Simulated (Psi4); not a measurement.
## Run report: CHF2NSn, single-point calculation

The run: single-point calculation of CHF2NSn. Method and program: MP2/def2-SVPD, RHF, core potentials def2 (Psi4 1.11).

The geometry comes from this level: PBE0-D4/def2-TZVP.

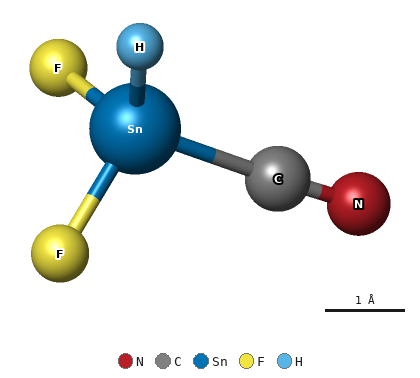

Fig. 1: The structure as given in the input (ball-and-stick view, seen at a tilt). Sticks mark near contacts. Bond lengths as drawn: C–N 1.15 Å, C–Sn 2.09 Å, F–Sn 1.89 Å and H–Sn 1.68 Å.

## The input (chf2nsn.py)
```python
import psi4

psi4.set_memory(1600000000)
psi4.set_num_threads(1)
psi4.core.set_output_file('output.dat', False)

mol = psi4.geometry("""
N      1.749900    -1.692900     1.079000
C      0.993500    -0.960700     0.612800
Sn    -0.387000     0.413600    -0.138000
F     -1.772300    -0.624100    -0.906800
F      0.465700     1.237100    -1.615000
H     -1.007700     1.563100     0.921900
units angstrom
symmetry c1
""")

psi4.set_options(dict(basis='def2-SVPD', scf_type='df', num_frozen_docc=8, guess='sapgau'))

E, wfn = psi4.energy("mp2", return_wfn=True)
print('E =', round(E, 9))
```

Hardware: 1 thread of Intel Xeon @ 2.50GHz (Skylake/Cascade Lake), 16 GiB of memory available, shared host.

Launch command:
```bash
python chf2nsn.py
```

## What the program printed
```
=> Loading Basis Set <=

    Name: DEF2-SVPD
    Role: ORBITAL
    Keyword: BASIS

    !!!  WARNING: ECP capability is in beta. Please check occupations closely.  !!!

         ---------------------------------------------------------
                                   SCF
                              RHF Reference
                        1 Threads,   1525 MiB Core
         ---------------------------------------------------------

  ==> Geometry <==

    Molecular point group: c1
    Full point group: C1

    Geometry (in Angstrom), charge = 0, multiplicity = 1:

       Center              X                  Y                   Z               Mass
    ------------   -----------------  -----------------  -----------------  -----------------
         N            1.943589306703    -1.842046681794     1.301079210577    14.003074004430
         C            1.187189306703    -1.109846681794     0.834879210577    12.000000000000
         SN          -0.193310693297     0.264453318206     0.084079210577   119.902201630000
         F           -1.578610693297    -0.773246681794    -0.684720789423    18.998403162730
         F            0.659389306703     1.087953318206    -1.392920789423    18.998403162730
         H           -0.814010693297     1.413953318206     1.143979210577     1.007825032230

  Running in c1 symmetry.

  Rotational constants: A =      0.14641  B =      0.07271  C =      0.05869 [cm^-1]
  Rotational constants: A =   4389.31565  B =   2179.66126  C =   1759.55763 [MHz]
  Nuclear repulsion =  248.833081164546002

  Charge       = 0
  Multiplicity = 1
  Electrons    = 54
  Nalpha       = 27
  Nbeta        = 27

  ==> Algorithm <==

  SCF Algorithm Type is DF.
  DIIS enabled.
  MOM disabled.
  Fractional occupation disabled.
  Guess Type is SAPGAU.
  Energy threshold   = 1.00e-08
  Density threshold  = 1.00e-08
  Integral threshold = 1.00e-12

  ==> Primary Basis <==

  Basis Set: DEF2-SVPD
    Blend: DEF2-SVPD
    Number of shells: 50
    Number of basis functions: 126
    Number of Cartesian functions: 137
    Spherical Harmonics?: true
    Max angular momentum: 2

  Core potential: DEF2-SVPD
    Number of shells: 4
    Number of ECP primitives: 18
    Number of ECP core electrons: 28
    Max angular momentum: 3

   => Loading Basis Set <=

    Name: (DEF2-SVPD AUX)
    Role: JKFIT
    Keyword: DF_BASIS_SCF

   => Loading Basis Set <=

    Name: SAP_HELFEM_LARGE
    Role: ORBITAL
    Keyword: SAPGAU_BASIS

  ==> Integral Setup <==

  DFHelper Memory: AOs need 0.069 GiB; user supplied 1.118 GiB.
  SCF_SUBTYPE=INCORE selected. In-core MEM_DF algorithm will be used.
  Using in-core AOs.

  ==> MemDFJK: Density-Fitted J/K Matrices <==

    J tasked:                   Yes
    K tasked:                   Yes
    wK tasked:                   No
    Memory [MiB]:              1144
    Algorithm:                 Core
    Schwarz Cutoff:           1E-12
    Mask sparsity (%):       2.5573
    Fitting Condition:        1E-10

   => Auxiliary Basis Set <=

  Basis Set: (DEF2-SVPD AUX)
    Blend: DEF2-UNIVERSAL-JKFIT
    Number of shells: 152
    Number of basis functions: 542
    Number of Cartesian functions: 697
    Spherical Harmonics?: true
    Max angular momentum: 5

  Minimum eigenvalue in the overlap matrix is 3.4204062123E-04.
  Reciprocal condition number of the overlap matrix is 5.0245421007E-05.
    Using symmetric orthogonalization.

  ==> Pre-Iterations <==

   -------------------------------------------------------
    Irrep   Nso     Nmo     Nalpha   Nbeta   Ndocc  Nsocc
   -------------------------------------------------------
     A        126     126      27      27      27       0
   -------------------------------------------------------
    Total     126     126      27      27      27       0
   -------------------------------------------------------

  ==> Iterations <==

                           Total Energy        Delta E     RMS |[F,P]|

   @DF-RHF iter   1:  -197.65784626928595   -1.97658e+02   4.99774e-02 DIIS/ADIIS
   @DF-RHF iter   2:  -447.05298058031491   -2.49395e+02   1.10481e-01 ADIIS
   @DF-RHF iter   3:  -397.58531797539621    4.94677e+01   7.06378e-02 DIIS/ADIIS
   @DF-RHF iter   4:  -474.67476064583343   -7.70894e+01   3.33152e-02 DIIS/ADIIS
   @DF-RHF iter   5:  -497.08078602457755   -2.24060e+01   2.66811e-02 DIIS/ADIIS
   @DF-RHF iter   6:  -497.14031327935822   -5.95273e-02   2.35281e-02 DIIS/ADIIS
   @DF-RHF iter   7:  -498.58788241007335   -1.44757e+00   2.17328e-02 DIIS/ADIIS
   @DF-RHF iter   8:  -501.53064340753679   -2.94276e+00   1.69709e-02 DIIS/ADIIS
   @DF-RHF iter   9:  -503.89074958192606   -2.36011e+00   9.27658e-03 DIIS/ADIIS
   @DF-RHF iter  10:  -504.84773602184868   -9.56986e-01   2.16133e-03 DIIS/ADIIS
   @DF-RHF iter  11:  -504.92325874077318   -7.55227e-02   1.20293e-03 DIIS/ADIIS
   @DF-RHF iter  12:  -504.93438602043267   -1.11273e-02   3.18952e-04 DIIS/ADIIS
   @DF-RHF iter  13:  -504.93721608680653   -2.83007e-03   1.15382e-04 DIIS/ADIIS
   @DF-RHF iter  14:  -504.93754613762462   -3.30051e-04   6.28799e-05 DIIS
   @DF-RHF iter  15:  -504.93767243496683   -1.26297e-04   2.88082e-05 DIIS
   @DF-RHF iter  16:  -504.93770921543910   -3.67805e-05   1.34490e-05 DIIS
   @DF-RHF iter  17:  -504.93771696985414   -7.75442e-06   4.70660e-06 DIIS
   @DF-RHF iter  18:  -504.93771767727907   -7.07425e-07   9.97245e-07 DIIS
   @DF-RHF iter  19:  -504.93771770910280   -3.18237e-08   3.67213e-07 DIIS
   @DF-RHF iter  20:  -504.93771771130901   -2.20621e-09   1.07611e-07 DIIS
   @DF-RHF iter  21:  -504.93771771175682   -4.47812e-10   2.30168e-08 DIIS
   @DF-RHF iter  22:  -504.93771771177154   -1.47224e-11   7.39175e-09 DIIS
  Energy and wave function converged.

  ==> Post-Iterations <==

    Orbital Energies [Eh]
    ---------------------

    Doubly Occupied:

       1A    -26.288678     2A    -26.288664     3A    -15.620921
       4A    -11.297994     5A     -5.978443     6A     -4.170407
       7A     -4.170082     8A     -4.167548     9A     -1.564372
      10A     -1.555640    11A     -1.439497    12A     -1.434176
      13A     -1.433293    14A     -1.424910    15A     -1.406266
      16A     -1.239597    17A     -0.795713    18A     -0.687094
      19A     -0.665672    20A     -0.664488    21A     -0.645928
      22A     -0.641028    23A     -0.633842    24A     -0.587788
      25A     -0.551699    26A     -0.513489    27A     -0.511512

    Virtual:

      28A      0.043127    29A      0.049970    30A      0.065122
      31A      0.073616    32A      0.113597    33A      0.133166
      34A      0.151104    35A      0.155202    36A      0.161284
      37A      0.192854    38A      0.193173    39A      0.195351
      40A      0.228731    41A      0.256621    42A      0.281093
      43A      0.295407    44A      0.302444    45A      0.315519
      46A      0.323115    47A      0.330718    48A      0.342564
      49A      0.357465    50A      0.368149    51A      0.368185
      52A      0.408070    53A      0.411344    54A      0.433745
      55A      0.459665    56A      0.470788    57A      0.491287
      58A      0.502732    59A      0.540453    60A      0.563637
      61A      0.567321    62A      0.591731    63A      0.596716
      64A      0.667732    65A      0.682018    66A      0.687426
      67A      0.746366    68A      0.750105    69A      0.760781
      70A      0.769914    71A      0.789691    72A      0.815721
      73A      0.852272    74A      0.865629    75A      0.873524
      76A      0.929829    77A      0.937913    78A      0.986943
      79A      0.989908    80A      1.016043    81A      1.027182
      82A      1.037461    83A      1.044816    84A      1.080867
      85A      1.157014    86A      1.174550    87A      1.330764
      88A      1.394059    89A      1.499477    90A      1.503127
      91A      1.673069    92A      1.718637    93A      1.737386
      94A      1.781849    95A      1.842870    96A      1.950867
      97A      1.960891    98A      2.039201    99A      2.049159
     100A      2.068874   101A      2.093709   102A      2.142525
     103A      2.159923   104A      2.166988   105A      2.266138
     106A      2.348728   107A      2.753222   108A      2.756816
     109A      2.936079   110A      3.231302   111A      3.232286
     112A      3.708077   113A      3.718475   114A      3.722335
     115A      3.735329   116A      3.741742   117A      3.757917
     118A      3.776801   119A      3.784244   120A      3.786471
     121A      3.844986   122A      3.863290   123A     16.333642
     124A     16.415197   125A     16.832038   126A     53.007723

    Final Occupation by Irrep:
              A
    DOCC [    27 ]
    NA   [    27 ]
    NB   [    27 ]

  @DF-RHF Final Energy:  -504.93771771177154

   => Energetics <=

    Nuclear Repulsion Energy =            248.8330811645460017
    One-Electron Energy =               -1274.7841152726095970
    Two-Electron Energy =                 521.0133163962921117
    Total Energy =                       -504.9377177117714837

Computation Completed

Properties will be evaluated at   0.000000,   0.000000,   0.000000 [a0]

Properties computed using the SCF density matrix

 Multipole Moments:

 ------------------------------------------------------------------------------------
     Multipole            Electronic (a.u.)      Nuclear  (a.u.)        Total (a.u.)
 ------------------------------------------------------------------------------------

 L = 1.  Multiply by 2.5417464519 to convert [e a0] to [Debye]
 Dipole X            :        -14.6242651           13.9620951           -0.6621700
 Dipole Y            :         19.0512007          -17.9318395            1.1193612
 Dipole Z            :          3.8499083           -3.0013058            0.8486025
 Magnitude           :                                                    1.5529214

 ------------------------------------------------------------------------------------

	total time  =          3 seconds =       0.05 minutes

  //>>>>>>>>>>>>>>>>>>>>>>>>>>>>>>>>>>>//
  //               DFMP2               //
  //<<<<<<<<<<<<<<<<<<<<<<<<<<<<<<<<<<<//

   => Loading Basis Set <=

    Name: (DEF2-SVPD AUX)
    Role: RIFIT
    Keyword: DF_BASIS_MP2

	 --------------------------------------------------------
	                          DF-MP2
	      2nd-Order Density-Fitted Moller-Plesset Theory
	              RMP2 Wavefunction,   1 Threads

	 --------------------------------------------------------

   => Auxiliary Basis Set <=

  Basis Set: (DEF2-SVPD AUX)
    Blend: DEF2-SVPD-RI
    Number of shells: 123
    Number of basis functions: 409
    Number of Cartesian functions: 490
    Spherical Harmonics?: true
    Max angular momentum: 4

	 --------------------------------------------------------
	                 NBF =   126, NAUX =   409
	 --------------------------------------------------------
	   CLASS    FOCC     OCC    AOCC    AVIR     VIR    FVIR
	   PAIRS       8      27      19      99      99       0
	 --------------------------------------------------------

	-----------------------------------------------------------
	 ==================> DF-MP2 Energies <====================
	-----------------------------------------------------------
	 Reference Energy          =    -504.9377177117715405 [Eh]
	 Singles Energy            =      -0.0000000000000000 [Eh]
	 Same-Spin Energy          =      -0.2191566448442601 [Eh]
	 Opposite-Spin Energy      =      -0.5830037915909104 [Eh]
	 Correlation Energy        =      -0.8021604364351704 [Eh]
	 Total Energy              =    -505.7398781482066852 [Eh]
	-----------------------------------------------------------
	 ================> DF-SCS-MP2 Energies <==================
	-----------------------------------------------------------
	 SCS Same-Spin Scale       =       0.3333333333333333 [-]
	 SCS Opposite-Spin Scale   =       1.2000000000000000 [-]
	 SCS Same-Spin Energy      =      -0.0730522149480867 [Eh]
	 SCS Opposite-Spin Energy  =      -0.6996045499090925 [Eh]
	 SCS Correlation Energy    =      -0.7726567648571792 [Eh]
	 SCS Total Energy          =    -505.7103744766287150 [Eh]
	-----------------------------------------------------------

	total time  =          0 seconds =       0.00 minutes
```

## Standard output
```
E = -505.739878148
```

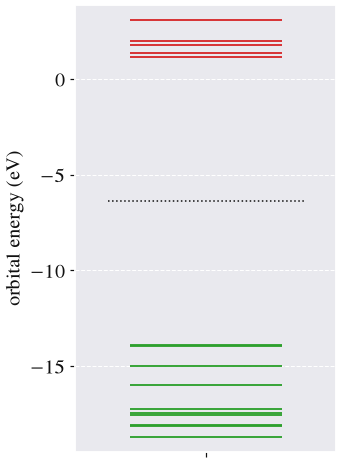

Fig. 2: Orbital energies near the frontier (SCF reference); the dotted line parts filled from empty levels, and levels within 0.02 eV of each other stand side by side. Highest filled −13.92 eV, lowest empty 1.17 eV, 15.09 eV apart.

## Summary

| quantity | value |
| --- | --- |
| outcome | converged |
| total energy | −505.739878 hartree |
| SCF energy | −504.937718 hartree |
| MP2 energy | −505.739878 hartree |
| correlation energy | −0.802160 hartree |
| basis functions | 126 |
| HOMO of the SCF reference | −13.92 eV |
| LUMO of the SCF reference | 1.17 eV |
| wall time | 5.1 s |
| peak memory | 0.32 GiB |
